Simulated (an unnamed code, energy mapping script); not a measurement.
# MnSb in the zinc-blende structure: energy mapping under PBE+U (1 eV), part 3 of 3

How strongly do the moments of MnSb in the zinc-blende structure couple under PBE+U (1 eV)? The plan is to run several orders and fit a Heisenberg model.

PBE with U = 1 eV on Mn d, ortho-atomic projectors; plane waves, U on orthogonalised atomic orbitals unless named otherwise, collinear spin, no spin–orbit coupling.

So far. Step 9 (Run 6 (uncompensated ++−; cell C, 6 atoms)): The run ends ferrimagnetic, 199.04 meV a magnetic atom above the parallel order of its cell (energies taken at zero occupation width, not the printed F). Step 10 (Parallel start in cell D (6 atoms)): The run ends ferromagnetic. For each magnetic atom its energy differs from the parallel run of the first cell by -0.23 meV, an error that one common reference would have brought in.

## (11) Uncompensated ++− start in cell D (6 atoms)

This order reverses 5.33 of the 12 neighbours at 4.44 Å and 1.33 of the 6 neighbours at 6.28 Å, counted for an average magnetic atom.

Input file input.yaml:

```yaml
crystal:
  lattice:
    - [0.0, 3.139640117, 3.139640117]
    - [0.0, 3.139640117, -3.139640117]
    - [-9.418920351, -3.139640117, 0.0]
  atoms:
    - { symbol: Mn, position: [0.0, 0.0, 0.0], spin: 3.5 }
    - { symbol: Mn, position: [0.333333333, 0.333333333, 0.666666667], spin: 3.5 }
    - { symbol: Mn, position: [0.666666667, 0.666666667, 0.333333333], spin: -3.5 }
    - { symbol: Sb, position: [0.416666667, 0.916666667, 0.833333333] }
    - { symbol: Sb, position: [0.75, 0.25, 0.5] }
    - { symbol: Sb, position: [0.083333333, 0.583333333, 0.166666667] }
magnetization:
  spin_polarized: true
kpoints:
  mp_grid: { grid: [10, 10, 10] }
hamiltonian:
  xc: pbe
  hubbard:
    sites:
      - { species: Mn, l: d, u_eff: 1.0 }
      - { site: 0, l: d, u_eff: 1.0, starting_ns: [{ spin: up, occupation_matrix: mn1_major }, { spin: down, occupation_matrix: mn1_minor }] }
      - { site: 1, l: d, u_eff: 1.0, starting_ns: [{ spin: up, occupation_matrix: mn1_major }, { spin: down, occupation_matrix: mn1_minor }] }
      - { site: 2, l: d, u_eff: 1.0, starting_ns: [{ spin: up, occupation_matrix: mn1_minor }, { spin: down, occupation_matrix: mn1_major }] }
    projectors: ortho-atomic
    occupation_matrices:
      mn1_major:
        matrix:
          - [0.988, 0.0, 0.0, 0.0, 0.0]
          - [0.0, 0.962, 0.0, 0.0, 0.0]
          - [0.0, 0.0, 0.962, 0.0, 0.0]
          - [0.0, 0.0, 0.0, 0.988, 0.0]
          - [0.0, 0.0, 0.0, 0.0, 0.962]
      mn1_minor:
        matrix:
          - [0.048, 0.0, 0.0, 0.0, 0.0]
          - [0.0, 0.166, 0.0, 0.0, 0.0]
          - [0.0, 0.0, 0.166, 0.0, 0.0]
          - [0.0, 0.0, 0.0, 0.048, 0.0]
          - [0.0, 0.0, 0.0, 0.0, 0.166]
scf:
  occupations: { method: fermi_dirac, width: 0.1 }
output:
  eigenvalues: true
```

The run is started by

```console
> dft run input.yaml --threads 4 --pin off --max-ram 8192MiB --backend cpu --events-out ev --progress --plain --runs-dir out
```

Numbers of over 12 decimals in the logs are rounded to 6 here.

The log of the run:

```text
[...]
Crystal: 6 atoms, lattice volume = 185.691 Å³
Basis set: ecut = 420 eV, 3679 PW (Γ)
Bands: 61, of which v1, the nominal top of the filled ones, is band 45 counted from 1 (44 counted from 0)
Symmetry: 8 space group operations
[...]
k-points: 102 of 1000 (time reversal used)
[...]
Starting moments: Σ|m| = 10.5 μB on 3 of 6 sites
[...]
k-point 0 ↑: bands = [... 41 lower, 5.3778, 5.7277, 5.7277, 6.7410, 6.7410, 7.3795, 7.7331, 7.7331, ... 12 higher]
  k-point 1 ↑: bands = [... 41 lower, 5.4319, 5.7258, 5.7258, 6.7322, 6.7322, 7.3614, 7.7609, 7.7609, ... 12 higher]
  k-point 2 ↑: bands = [... 41 lower, 5.5546, 5.7209, 5.7209, 6.7109, 6.7109, 7.3130, 7.8350, 7.8350, ... 12 higher]
  k-point 101 ↓: bands = [... 41 lower, 5.6223, 5.6797, 5.7726, 7.4790, 7.9172, 7.9779, 7.9847, 8.1412, ... 12 higher]
Occupation matrices written to <dir>
[key lines of the parts left out:]
SCF converged after 16 iterations
Magnetization: 3.5401 μB (46.7700 up, 43.2300 down)
Free energy (F): -31145.859023 eV
Fermi energy:    6.693638 eV
```

It took 98 s on 4 threads of Arm Neoverse V1, shared host; peak memory 2 GiB; 6.5 min of CPU time.

The run ends ferrimagnetic, 160.87 meV a magnetic atom above the parallel order of its cell (energies taken at zero occupation width, not the printed F).

## (12) The fit

Each energy difference is a sum of couplings weighted by the pairs that the order reverses. A few near shells are fitted to the differences by least squares. Energies are those extrapolated to zero occupation width, not the free energies F.

The orders side by side; each is measured from the parallel order in the same cell and on the same mesh:

```tsv
order	atoms	energy (meV a magnetic atom)	moments (μB)	moments kept as typed	opposed neighbours at 4.44, 6.28 Å
parallel in cell A	4	0.00	4.06	yes	0, 0
compensated +− in cell A	4	181.51	3.99	yes	6, 6
parallel in cell B	4	0.00	4.06	yes	0, 0
compensated +− in cell B	4	238.57	3.97	yes	8, 0
parallel in cell C	6	0.00	4.06	yes	0, 0
uncompensated ++− in cell C	6	199.04	3.91 to 4.13	yes	6.67, 2.67
parallel in cell D	6	0.00	4.06	yes	0, 0
uncompensated ++− in cell D	6	160.87	3.96 to 4.04	yes	5.33, 1.33
```

Fitted to E = −Σ J e·e over ordered pairs of unit vectors (J > 0 favours parallel moments):

```tsv
pair	distance (Å)	neighbours	J (meV)
Mn–Mn	4.44	12	14.9
Mn–Mn	6.28	6	0.194
```

Adding the shell at 7.69 Å gives 15, 0.21 and 0.10 meV and a mean-field temperature of 1395 K.

In mean field these couplings order at 1394 K, at q = 0 (the pattern repeats with the chemical cell).

## (13) Ordering temperature by Monte Carlo

Mean field ignores fluctuations and overstates the ordering temperature, so the model is also sampled. The heat capacity peaks where order sets in.

Classical unit spins with these couplings on 10×10×10 copies of a cell that holds the lowest order (1000 spins), heat-bath sweeps, cooled from random directions, 904 sweeps to settle and 2712 measured at each temperature, averaged over 4 runs.

```tsv
T (K)	order along the lowest pattern	net moment	heat capacity (k_B a spin)
167	0.95	0.95	1.03
286	0.91	0.91	1.07
464	0.84	0.84	1.17
583	0.79	0.79	1.31
702	0.73	0.73	1.36
880	0.62	0.62	1.65
999	0.50	0.50	2.00
1058	0.42	0.42	2.31
1118	0.30	0.30	2.15
1237	0.13	0.13	0.76
1415	0.08	0.08	0.36
1534	0.07	0.07	0.27
```

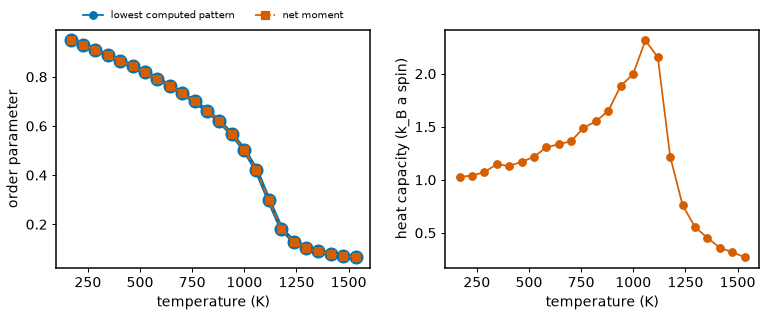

Order parameter and heat capacity against temperature.

The smoothed heat capacity peaks at 1052 K.

## (14) Outcome

```
lowest order tried                    : parallel
largest fitted value, Mn–Mn at 4.44 Å : 14.9 meV
ordering temperature, mean field      : 1394 K
heat-capacity peak, Monte Carlo       : 1052 K
```

**Reading.** Of the orders tried, MnSb in the zinc-blende structure prefers parallel moments under PBE+U (1 eV), and the heat capacity of the fitted model peaks near 1052 K (Monte Carlo, classical spins). The largest fitted coupling is the Mn–Mn pair at 4.44 Å, ferromagnetic at 15 meV. The orders also reverse pairs at 7.69 and 8.88 Å, which are not fitted, so the fitted values hold their part too. With 4 differences for 2 couplings the fit misses by 1.2 meV at most, a small part of the spread. In the fitted orders moments change by up to 3.9 % against the parallel run of the same cell, so their size stays put. Every order is gapless on its mesh at this level. In a metal exchange reaches farther, and a short model of fixed moments is less apt. Monte Carlo puts the peak at 0.75 of the mean-field temperature, since mean field leaves out fluctuations. In tests on simple cubic and body-centred models such peaks lay 5 to 6 % under the bulk value. The parallel order holds 4 μB a magnetic atom, spin 2; the common factor (S+1)/S would raise the classical 1052 K to 1577 K, a correction that often overshoots. The cell was built from a prototype and relaxed; a distortion that needs a larger cell, or another structure that the compound may prefer, is not captured.

1 further run of the session is left out of this account and of its counts and ranges: runs hit by known faults of a program or its files, repeats, responses too ill-conditioned to give a U, cells squeezed past sense, harmless faults, or fits whose shells could not be counted again from the structure.

[Logs and program files are shortened in this print: banners, set-up blocks, solver, clock and traceback lines can be left out without a mark of their own.]

[Logs are printed without paths, hosts, clocks, repeated set-up lines and the standing remarks that a program may print on its own settings, such as how far it seeks lower states.]

[Hosts, paths, dates, database ids (printed as entryN), source tags and the programs' standing remarks are cut or masked in the printed files.]

[Where a cell is said to come from a database of computed structures, the database is the Materials Project.]
